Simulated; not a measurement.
## TeMoS monolayer, Janus: energy less the reference against strain, fitted and tested on a withheld row

System: TeMoS monolayer, Janus, 1 Mo, 1 S and 1 Te in the cell. From the study “TeMoS monolayer, Janus: modes against biaxial strain in the plane of the sheet”.

Method: DFT PBEsol, scalar-relativistic, plane waves, PAW; PAW set soft_1. Settings shared by all rows: cutoff 420 eV, 9×9×1 k-mesh. Spin-orbit coupling is left out, which can matter for the heavy elements here. The starting cell was built on a prototype and not taken from a measurement. The PAW files were made for PBE; the program adapts parts of them to the functional of the run, but their partial waves stay those of PBE, an approximation that was not tested in this session. Only the zone centre was solved, so an instability at another wavevector cannot show here.

Energies are extrapolated to zero smearing, and E0 is that at rest; the cell is clamped and the atoms are relaxed.

The table, with one value held back:

```tsv
strain (%)	energy less the reference (meV/atom)
-3	?
-2	11.56
-1	2.82
0	0.00
1	2.70
2	10.57
3	23.28
4	40.54
5	62.06
```

**Question.** Fit the rows given and predict the energy less the reference at strain = -3 %.

**Law.** Counted from rest, the energy starts with the square of the strain, and a cubic term holds the first anharmonic part. In symbols, E = c2 x² + c3 x³, x in %, with energy less the reference in meV/atom.

**Fit.** Least squares on 7 rows gives c2 = 2.7604 and c3 = -0.055927.

```tsv
strain (%)	computed	fit	computed − fit
-2	11.56	11.489	0.071
-1	2.82	2.816	0.004
1	2.70	2.704	-0.004
2	10.57	10.594	-0.024
3	23.28	23.334	-0.054
4	40.54	40.587	-0.047
5	62.06	62.019	0.041
```

The cubic term is negative, so stretching costs less than compression of the same size.

**Prediction.** At strain = -3 % the law predicts 26.354 meV/atom. The computed value is 26.65 meV/atom, 0.296 above the prediction. The row lies beyond the fitted rows, so this is an extrapolation. The miss is 7 times the rms residual of the fit, 0.042.

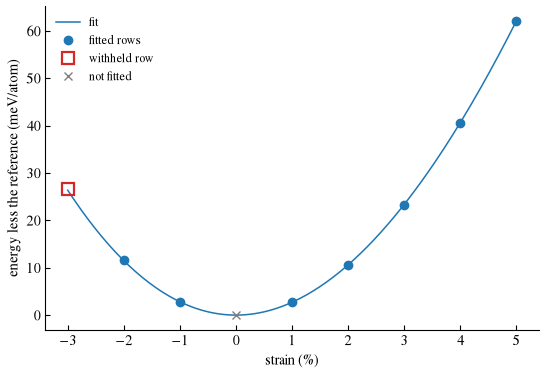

The rows, the fitted law and the withheld row.

Wall times in the study that this comes from, which may hold more runs than are used here (PBEsol, TeMoS, 3 atoms, k-mesh 9×9×1, cutoff 420 eV), all on 4 threads of Intel Xeon 6975P-C (Granite Rapids), shared host:

| run | runs | wall time |
| --- | --- | --- |
| cell relaxation | 3 | 4.1 to 9.1 s each |
| DFPT phonons | 9 | 18 to 20 s each |
| relaxation of atoms | 8 | 6.2 to 7.2 s each |

[Logs are printed without paths, hosts, clocks, repeated set-up lines and the standing remarks that a program may print on its own settings, such as how far it seeks lower states.]

[Hosts, paths, dates, database ids (printed as entryN), source tags and the programs' standing remarks are cut or masked in the printed files.]
